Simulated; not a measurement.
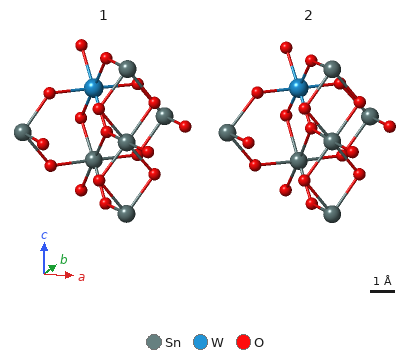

Two geometries of a defect cell of composition Sn23WO48, drawn at one scale. One is the start of a relaxation, the other its converged end. Style: ball-and-stick. Shown: the atoms within 4.2 Å of the atom that moves most (axes of the cell of the calculation (origin shifted)), slightly off an axis.

Method: DFT, PBEsol, PAW, plane waves. Settings: plane-wave cutoff 420 eV; k-point mesh 1 × 1 × 1; mesh shifted by (0.25, 0.25, 0.25); no spin polarisation; atoms relaxed in a fixed cell; force threshold 0.03 eV/Å; at most 80 steps.

> Which geometry has the lower energy?

Structure 2 is the relaxed one. The atom that moves furthest is an O atom (0.16 Å roughly along [−1 0 3]). Largest moves by element: O 0.16 Å, Sn 0.08 Å, W 0.02 Å. The cell stays as it was. Some distances before and after: O–W 2.102 → 1.958 Å, O–Sn 2.012 → 2.153 Å, O–W 2.073 → 1.958 Å, O–Sn 2.048 → 2.157 Å. Among the angles between lasting bonds that change: O–Sn–O 79.5° → 72.3°, Sn–O–Sn 130.4° → 123.5°, Sn–O–W 128.7° → 132.8°. Over 4 geometry steps the energy falls by 1.791 eV per cell of the calculation. The largest force component goes from 2.3 to 0.023 eV/Å. The run took 7.2 s on 1 × NVIDIA GB300 Max-Q with 8 threads of Arm Neoverse-V2, peak memory 2 GiB.
